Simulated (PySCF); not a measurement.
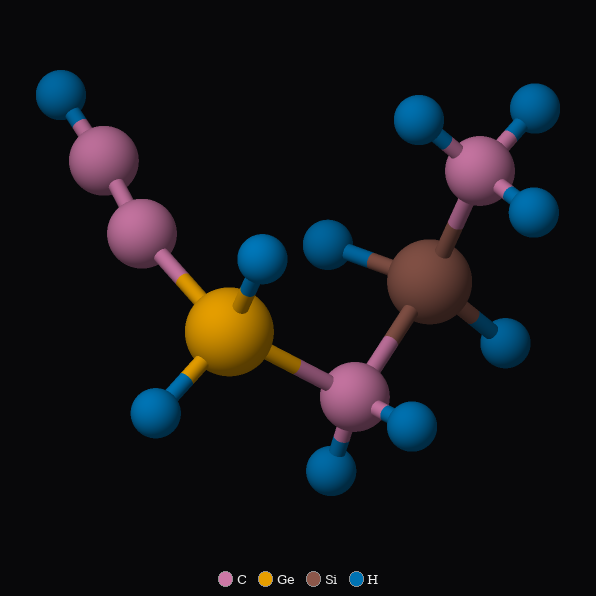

Ball-and-stick drawing of a structure. Every bond is drawn as one stick, whatever its order.

Geometry: a frame of a GFN2-xTB molecular-dynamics simulation, not a minimum.

Q: Give the formula.

A: C₄H₁₀GeSi, 16 atoms: 4 carbon, 10 hydrogen, 1 germanium and 1 silicon.

Q: Count the bonded pairs by element.

A: 6 C–H, 2 C–Ge, 2 C–Si, 2 Ge–H, 2 Si–H, 1 C–C.

Time and hardware: the PBE0/pcSseg-1 NMR shielding run behind this (16 atoms in its input) took 72 s of wall time on one thread (processor not recorded).
